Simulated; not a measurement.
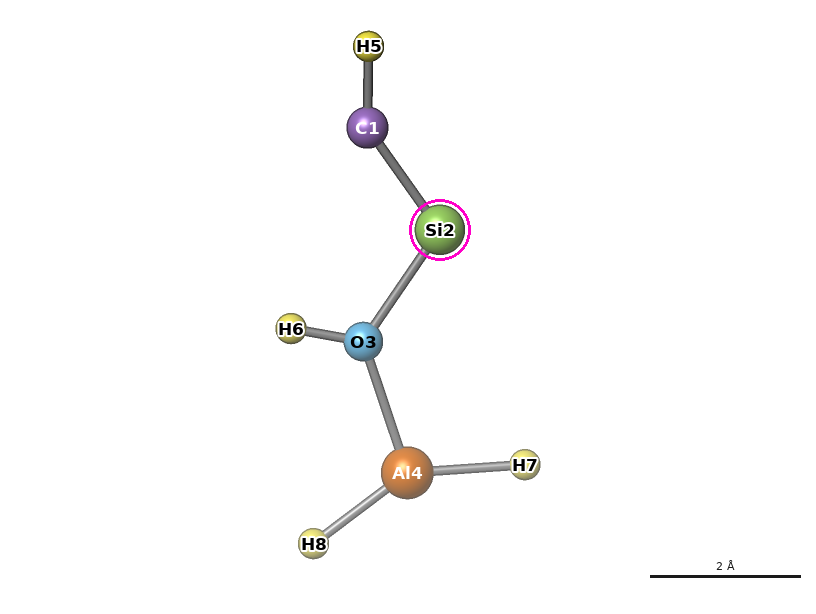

Orthographic view. Distant atoms are faded towards the background colour. Charge +1, singlet. The geometry was computed by an optimisation with PBE-D4/def2-SVP. No frequency run is at hand to confirm it as a minimum.

Which atoms are bonded to the circled atom?

Answer. The circled atom is Si2; it is bonded to C1, O3.

Which two atoms are farthest apart in space?

Answer. H5 and H8, 6.78 Å.

What is the shortest path along bonds from the circled atom to H7?

Answer. Si2–O3–Al4–H7, 3 bonds; through space the two are 3.39 Å apart.

The run behind this (8 atoms in its input) took 18 s of wall time on 2 threads of Intel Xeon 6975P-C. The host was shared with other jobs. The program was a development build.
